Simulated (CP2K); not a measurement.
# C2H4FNSi (SMILES FC1=N[SiH2]C1) at PM6

Wanted: energy and gradient of C2H4FNSi. 

The results are computed with CP2K 2026.2.

## Step 1: Starting point

The species is C2H4FNSi (9 atoms), typed as a singlet with charge 0. SMILES: `FC1=N[SiH2]C1`. The shape comes from GFN2-xTB, which is rough for such elements, and wasn't checked as a minimum.

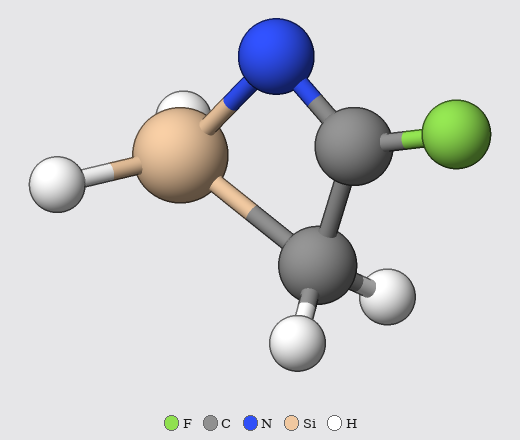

Viewed from a chosen angle; fluorine green, carbon grey, nitrogen blue, silicon light orange, hydrogen white.

## Step 2: Energy and forces at PM6

job.inp

```
&GLOBAL
   PROJECT job
   RUN_TYPE ENERGY_FORCE
   PRINT_LEVEL MEDIUM
&END GLOBAL

&FORCE_EVAL
   METHOD QUICKSTEP
   &DFT
      &QS
         METHOD PM6
         EPS_DEFAULT 1.0E-10
         &SE
            &COULOMB
               CUTOFF [angstrom] 50
               RC_RANGE [angstrom] 0
            &END COULOMB
            &EXCHANGE
               CUTOFF [angstrom] 50
               RC_RANGE [angstrom] 0
            &END EXCHANGE
         &END SE
      &END QS
      &POISSON
         PERIODIC NONE
         POISSON_SOLVER ANALYTIC
      &END POISSON
      &SCF
         SCF_GUESS ATOMIC
         EPS_SCF 1.0E-06
         MAX_SCF 79
         ADDED_MOS 8
         &DIAGONALIZATION
            ALGORITHM STANDARD
         &END DIAGONALIZATION
         &MIXING
            METHOD DIRECT_P_MIXING
            ALPHA 0.6
         &END MIXING
      &END SCF
      &PRINT
         &MOMENTS
            PERIODIC F
            REFERENCE COM
            MAX_MOMENT 1
         &END MOMENTS
         &MO ON
            ENERGIES T
            OCCUPATION_NUMBERS T
            NDIGITS 6
            &EACH
               QS_SCF 0
            &END EACH
            ADD_LAST NUMERIC
         &END MO
         &HIRSHFELD OFF
         &END HIRSHFELD
      &END PRINT
   &END DFT
   &SUBSYS
      &CELL
         ABC 18.8 20 19.6
         PERIODIC NONE
      &END CELL
      &COORD
         F      1.539420    -1.756750     0.687130
         C      0.824550    -0.771340     0.160890
         N      1.150090    -0.161580    -0.905250
         Si    -0.292200     0.885880    -0.813500
         C     -0.438770    -0.259510     0.742310
         H      0.020030     2.273830    -0.526930
         H     -1.261130     0.622650    -1.861340
         H     -1.229240    -1.004200     0.784120
         H     -0.312740     0.171020     1.732570
      &END COORD
      &TOPOLOGY
         &CENTER_COORDINATES
         &END CENTER_COORDINATES
      &END TOPOLOGY
   &END SUBSYS
   &PRINT
      &FORCES ON
      &END FORCES
   &END PRINT
&END FORCE_EVAL
```

Command:

```
$ OMP_NUM_THREADS=1 cp2k.psmp -i job.inp -o job.out
```

Standard output:

```text
CP2K| version string:                                       CP2K version 2026.2
 CP2K| Input file name                                                   job.inp

[... 199 lines left out ...]
  *** SCF run converged in    15 steps ***
[... 9 lines left out ...]
  Heat of formation [kcal/mol]:                               -12.11572262076707
[... 24 lines left out ...]
 SE_DIPOLE| Moment [a.u.]           1.23070408      -0.60768154      -0.43669288
[... 1 line left out ...]
 SE_DIPOLE| Derivative [a.u.]       0.00000000       0.00000000       0.00000000
[... 43 lines left out ...]
 -------------------------------------------------------------------------------
```

Run time: 0.92 s. Hardware: 1 thread of Intel Xeon 6975P-C (Granite Rapids), shared host; peak memory 0.18 GiB.

## Step 3: What came out

At PM6:

| quantity | value |
| --- | --- |
| total energy | -37.54795 Eh |
| dipole moment | 3.66 D |
| HOMO energy | -9.93 eV |
| LUMO energy | -0.27 eV |
| HOMO–LUMO gap | 9.66 eV |
| heat of formation | -12.1 kcal/mol |
| largest force on an atom | 3.443 eV/Å |

What this shows: Mulliken charges run from -0.73 on C5 to +0.54 on Si4. The largest force is 3.44 eV/Å: the shape isn't a stationary point for this species at this level.
